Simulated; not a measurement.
# Geometry relaxation of InNH3

The run: geometry relaxation of InNH3, multiplicity 2. Method and program: B3LYP/def2-SVP, UKS, core potentials def2-SVP.

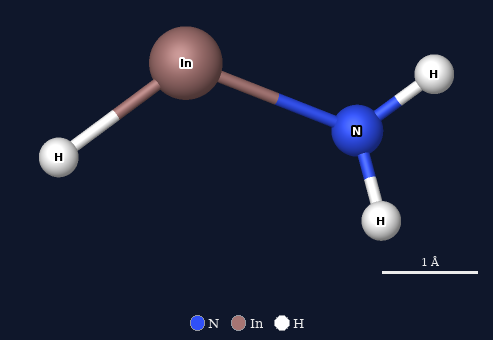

**Figure 1.** The starting structure (ball-and-stick view, seen at an oblique angle). Sticks mark near contacts. Bond lengths as drawn: H–In 1.70 Å, H–N 1.01 Å and In–N 2.02 Å.

The input:
```yaml
crystal:
  periodic: [false, false, false]
  atoms:
    - {symbol: N, position_ang: [-0.969700, 0.858000, -1.127000]}
    - {symbol: In, position_ang: [0.248000, 0.564800, 0.455500]}
    - {symbol: H, position_ang: [-1.482100, 0.076800, -1.506600]}
    - {symbol: H, position_ang: [-1.538200, 1.689200, -1.171800]}
    - {symbol: H, position_ang: [0.799000, 1.819200, 1.467500]}
basis:
  gaussian:
    orbitals: def2-SVP
magnetization:
  spin_polarized: true
  initial_magnetization: 1
hamiltonian:
  xc: {name: B3LYP}
relax: {}
```

Hardware: 1 thread of Arm Neoverse V2, 24 GiB of memory available, shared host.

Launched with:
```bash
dft run job.yaml --threads 1 --pin off --max-ram 3480MiB --events-out events.jsonl --progress --plain --runs-dir runs
```

Log:
```
The last accepted step is kept in runs//last_step.txt (removed where the run ends without a failure and the disk answers)
Functional definition: B3LYP
  name "B3LYP"
  parameter a0 = 0.2
  parameter ax = 0.72
  parameter ac = 0.81
  exchange = (1 - a0 - ax)*slater_x + ax*b88_x + a0*exact_x
  correlation = (1 - ac)*vwn_rpa_c + ac*lyp_c
691 factors; integrals over basis functions are off by at most 3.1e-4 eV
mean field evaluation 1: about -6703.8873 eV, gradient 4.3e1 eV
mean field evaluation 2: about -6652.4872 eV, gradient 8.9e1 eV
mean field evaluation 4: about -6712.0767 eV, gradient 2.7e0 eV
mean field evaluation 8: about -6712.1629 eV, gradient 6.5e-2 eV
mean field evaluation 16: about -6712.1629 eV, gradient 4.9e-5 eV
mean field -6712.16289142 eV, -246.6674365924 hartree, gradient 4.9e-5 eV, S^2 0.752824; 0 other end points of the search recorded, 0 dependent functions left out
the calculation of the forces begins
reference -6712.16311148 eV, -246.6674446793 hartree; 16, 15 occupied and 39, 40 virtual orbitals, 691 factors
relax step   1: F+E_penalty+E_count = -6712.16289142 eV  Δ(F+E_penalty+E_count) = +0.000e0 eV  max|allowed force component| = 9.745e-1 eV/Å  Δτ_max = 0.0000 Å  (28 SCF iters, accepted)
these checks for a lower state are left out or cut short: starts, cluster_reference, orbital_swaps, neighbouring_geometries, increment
691 factors; integrals over basis functions are off by at most 3.5e-4 eV
mean field -6712.24272701 eV, -246.6703704962 hartree, gradient 1.4e-5 eV, S^2 0.754357; 0 other end points of the search recorded, 0 dependent functions left out
the calculation of the forces begins
reference -6712.24294746 eV, -246.6703785973 hartree; 16, 15 occupied and 39, 40 virtual orbitals, 691 factors
relax step   2: F+E_penalty+E_count = -6712.24272701 eV  Δ(F+E_penalty+E_count) = -7.984e-2 eV  max|allowed force component| = 2.658e-1 eV/Å  Δτ_max = 0.1161 Å  (32 SCF iters, accepted)
these checks for a lower state are left out or cut short: starts, cluster_reference, orbital_swaps, neighbouring_geometries, increment
691 factors; integrals over basis functions are off by at most 3.4e-4 eV
mean field -6712.24553167 eV, -246.6704735654 hartree, gradient 5.7e-5 eV, S^2 0.754190; 0 other end points of the search recorded, 0 dependent functions left out
the calculation of the forces begins
reference -6712.24575211 eV, -246.6704816664 hartree; 16, 15 occupied and 39, 40 virtual orbitals, 691 factors
relax step   3: F+E_penalty+E_count = -6712.24553167 eV  Δ(F+E_penalty+E_count) = -2.805e-3 eV  max|allowed force component| = 6.667e-2 eV/Å  Δτ_max = 0.0274 Å  (30 SCF iters, accepted)
these checks for a lower state are left out or cut short: starts, cluster_reference, orbital_swaps, neighbouring_geometries, increment
691 factors; integrals over basis functions are off by at most 3.3e-4 eV
mean field evaluation 32: about -6712.2344 eV, gradient 1.7e-2 eV
mean field -6712.24611275 eV, -246.6704949197 hartree, gradient 1.7e-5 eV, S^2 0.754196; 0 other end points of the search recorded, 0 dependent functions left out
the calculation of the forces begins
reference -6712.24633362 eV, -246.6705030364 hartree; 16, 15 occupied and 39, 40 virtual orbitals, 691 factors
relax step   4: F+E_penalty+E_count = -6712.24611275 eV  Δ(F+E_penalty+E_count) = -5.811e-4 eV  max|allowed force component| = 9.671e-2 eV/Å  Δτ_max = 0.0311 Å  (33 SCF iters, accepted)
these checks for a lower state are left out or cut short: starts, cluster_reference, orbital_swaps, neighbouring_geometries, increment
691 factors; integrals over basis functions are off by at most 3.3e-4 eV
mean field -6712.24634746 eV, -246.6705035450 hartree, gradient 6.2e-5 eV, S^2 0.754277; 0 other end points of the search recorded, 0 dependent functions left out
the calculation of the forces begins
reference -6712.24656855 eV, -246.6705116701 hartree; 16, 15 occupied and 39, 40 virtual orbitals, 691 factors
relax step   5: F+E_penalty+E_count = -6712.24634746 eV  Δ(F+E_penalty+E_count) = -2.347e-4 eV  max|allowed force component| = 8.980e-2 eV/Å  Δτ_max = 0.0189 Å  (27 SCF iters, accepted)
these checks for a lower state are left out or cut short: starts, cluster_reference, orbital_swaps, neighbouring_geometries, increment
691 factors; integrals over basis functions are off by at most 3.3e-4 eV
mean field -6712.24755111 eV, -246.6705477786 hartree, gradient 2.5e-5 eV, S^2 0.754311; 0 other end points of the search recorded, 0 dependent functions left out
the calculation of the forces begins
reference -6712.24777218 eV, -246.6705559026 hartree; 16, 15 occupied and 39, 40 virtual orbitals, 691 factors
relax step   6: F+E_penalty+E_count = -6712.24755111 eV  Δ(F+E_penalty+E_count) = -1.204e-3 eV  max|allowed force component| = 2.243e-2 eV/Å  Δτ_max = 0.0171 Å  (27 SCF iters, accepted)
these checks for a lower state are left out or cut short: starts, cluster_reference, orbital_swaps, neighbouring_geometries, increment
691 factors; integrals over basis functions are off by at most 3.3e-4 eV
mean field -6712.24763233 eV, -246.6705507633 hartree, gradient 1.4e-5 eV, S^2 0.754352; 0 other end points of the search recorded, 0 dependent functions left out
the calculation of the forces begins
reference -6712.24785345 eV, -246.6705588892 hartree; 16, 15 occupied and 39, 40 virtual orbitals, 691 factors
relax step   7: F+E_penalty+E_count = -6712.24763233 eV  Δ(F+E_penalty+E_count) = -8.122e-5 eV  max|allowed force component| = 1.683e-2 eV/Å  Δτ_max = 0.0050 Å  (27 SCF iters, accepted)
these checks for a lower state are left out or cut short: starts, cluster_reference, orbital_swaps, neighbouring_geometries, increment
691 factors; integrals over basis functions are off by at most 3.3e-4 eV
mean field -6712.24763938 eV, -246.6705510222 hartree, gradient 1.7e-5 eV, S^2 0.754367; 0 other end points of the search recorded, 0 dependent functions left out
the calculation of the forces begins
reference -6712.24786052 eV, -246.6705591492 hartree; 16, 15 occupied and 39, 40 virtual orbitals, 691 factors
relax step   8: F+E_penalty+E_count = -6712.24763938 eV  Δ(F+E_penalty+E_count) = -7.046e-6 eV  max|allowed force component| = 5.322e-3 eV/Å  Δτ_max = 0.0031 Å  (27 SCF iters, accepted)
691 factors; integrals over basis functions are off by at most 3.3e-4 eV
mean field evaluation 64: about -6649.7983 eV, gradient 9.0e1 eV
```

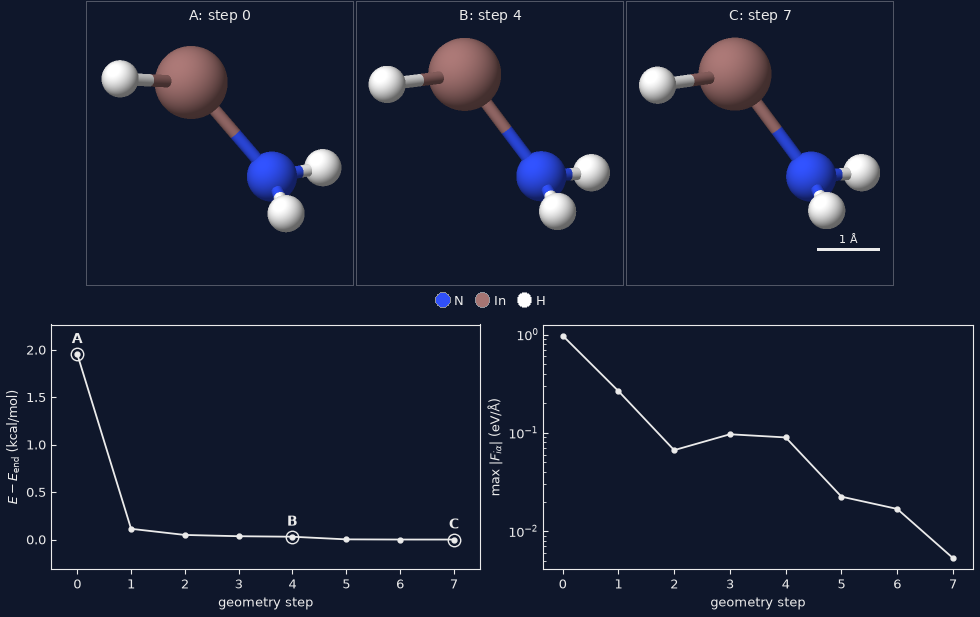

**Figure 2.** Frames of the relaxation (ball-and-stick view, seen at a tilt) above the curves, on which the letters mark them (the first geometry is step 0 here and step 1 in the log).

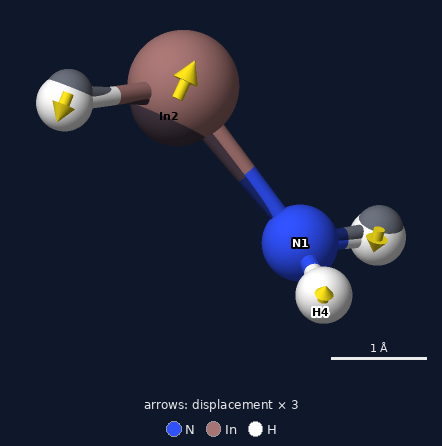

**Figure 3.** Start (faint) and end (solid) with the displacements as yellow arrows, magnified 3 times (ball-and-stick view, seen at a tilt). The two geometries are laid on each other by the best rigid fit. The largest move after the best rigid fit is that of In2, 0.15 Å. Largest moves by element: In 0.15 Å, H 0.11 Å, N 0.01 Å. Among the contacts that change: In2–H5 1.703 → 1.791 Å, N1–In2 2.018 → 2.076 Å, N1–H3 1.008 → 1.019 Å. Among the angles that change: N1–In2–H5 123.6° → 114.7°. Over 7 geometry steps the energy falls by 1.95 kcal/mol. The largest force component goes from 0.97 to 0.0053 eV/Å. (Atoms are counted from 1 in the order of the input.)

```
mean field -6712.24763938 eV, -246.6705510222 hartree, gradient 1.7e-5 eV, S^2 0.754367; 1 other end points of the search recorded, 0 dependent functions left out
the calculation of the forces begins
reference -6712.24786052 eV, -246.6705591492 hartree; 16, 15 occupied and 39, 40 virtual orbitals, 691 factors
Total energy: -6712.24786052 eV, -246.6705591492 hartree
Atom 0 at    -0.959335     0.863601    -1.124052 Å, force     0.001621    -0.005322     0.000582 eV/Å
Atom 1 at     0.208154     0.453311     0.542529 Å, force     0.000320     0.003456    -0.000024 eV/Å
Atom 2 at    -1.451497     0.104941    -1.593485 Å, force    -0.000837     0.002544    -0.000741 eV/Å
Atom 3 at    -1.564919     1.685329    -1.105554 Å, force    -0.001370     0.000803    -0.000381 eV/Å
Atom 4 at     0.824596     1.900818     1.398163 Å, force     0.000267    -0.001481     0.000564 eV/Å
Dipole moment:    -0.216808    -0.106256     0.001380 e Å
```

Trajectory as extended XYZ (Å, eV, eV/Å), 8 frames, from step=1 to step=8:
```
5
Properties=species:S:1:pos:R:3:forces:R:3 step=1 energy=-6712.16289
N    -0.9697    0.8580   -1.1270   -0.0236   0.1439  -0.2836
In    0.2480    0.5648    0.4555    0.2951  -0.9745   0.2200
H    -1.4821    0.0768   -1.5066   -0.1668  -0.3178  -0.2267
H    -1.5382    1.6892   -1.1718   -0.3260   0.4373  -0.0947
H     0.7990    1.8192    1.4675    0.2212   0.7111   0.3850
5
Properties=species:S:1:pos:R:3:forces:R:3 step=2 energy=-6712.24273
N    -0.9945    0.8536   -1.0892   -0.0491  -0.2658  -0.1539
In    0.2511    0.4616    0.5086    0.0194   0.0902   0.0845
H    -1.4662    0.0929   -1.5847    0.1037   0.1931   0.1035
H    -1.5501    1.7035   -1.1566   -0.0449   0.0611   0.0362
H     0.8167    1.8965    1.4395   -0.0291  -0.0786  -0.0703
5
Properties=species:S:1:pos:R:3:forces:R:3 step=3 energy=-6712.24553
N    -0.9876    0.8528   -1.0885    0.0068  -0.0616  -0.0667
In    0.2404    0.4554    0.5222   -0.0066   0.0120   0.0228
H    -1.4565    0.1013   -1.5912    0.0040   0.0373   0.0130
H    -1.5497    1.7014   -1.1377   -0.0142   0.0090   0.0273
H     0.8104    1.8972    1.4129    0.0099   0.0031   0.0036
5
Properties=species:S:1:pos:R:3:forces:R:3 step=4 energy=-6712.24611
N    -0.9799    0.8639   -1.1057    0.0967  -0.0967  -0.0208
In    0.2145    0.4657    0.5358    0.0034  -0.0360   0.0089
H    -1.4415    0.0987   -1.5929   -0.0293   0.0052  -0.0097
H    -1.5731    1.6898   -1.1341   -0.0704   0.0928   0.0138
H     0.8370    1.8900    1.4144   -0.0004   0.0347   0.0077
5
Properties=species:S:1:pos:R:3:forces:R:3 step=5 energy=-6712.24635
N    -0.9636    0.8651   -1.1152   -0.0808  -0.0285  -0.0898
In    0.2120    0.4604    0.5419   -0.0012  -0.0292   0.0104
H    -1.4497    0.1073   -1.5921    0.0496  -0.0541   0.0101
H    -1.5754    1.6811   -1.1253    0.0277   0.0840   0.0605
H     0.8336    1.8941    1.4083    0.0048   0.0277   0.0088
5
Properties=species:S:1:pos:R:3:forces:R:3 step=6 energy=-6712.24755
N    -0.9617    0.8636   -1.1201   -0.0164   0.0217  -0.0192
In    0.2096    0.4553    0.5407    0.0114  -0.0100   0.0177
H    -1.4498    0.1048   -1.5920   -0.0090  -0.0224  -0.0137
H    -1.5668    1.6859   -1.1113    0.0110   0.0017   0.0099
H     0.8257    1.8984    1.4004    0.0030   0.0091   0.0053
5
Properties=species:S:1:pos:R:3:forces:R:3 step=7 energy=-6712.24763
N    -0.9612    0.8620   -1.1222   -0.0010   0.0168   0.0019
In    0.2095    0.4545    0.5420   -0.0001  -0.0032  -0.0003
H    -1.4521    0.1049   -1.5949   -0.0028  -0.0038   0.0007
H    -1.5643    1.6859   -1.1070    0.0052  -0.0102  -0.0011
H     0.8251    1.9008    1.3998   -0.0013   0.0005  -0.0011
5
Properties=species:S:1:pos:R:3:forces:R:3 step=8 energy=-6712.24764
N    -0.9593    0.8636   -1.1241    0.0016  -0.0053   0.0006
In    0.2082    0.4533    0.5425    0.0003   0.0035   0.0000
H    -1.4515    0.1049   -1.5935   -0.0008   0.0025  -0.0007
H    -1.5649    1.6853   -1.1056   -0.0014   0.0008  -0.0004
H     0.8246    1.9008    1.3982    0.0003  -0.0015   0.0006
```

Key numbers:

| quantity | value |
| --- | --- |
| outcome | converged |
| total energy | −246.670559 hartree |
| basis functions | 55 |
| largest force | 0.006 eV/Å |
| ⟨S²⟩ | 0.754 |
| SCF solution under orbital rotations | stable |
| dipole moment | 1.16 D |
| wall time | 18 s |
| peak memory | 0.14 GiB |
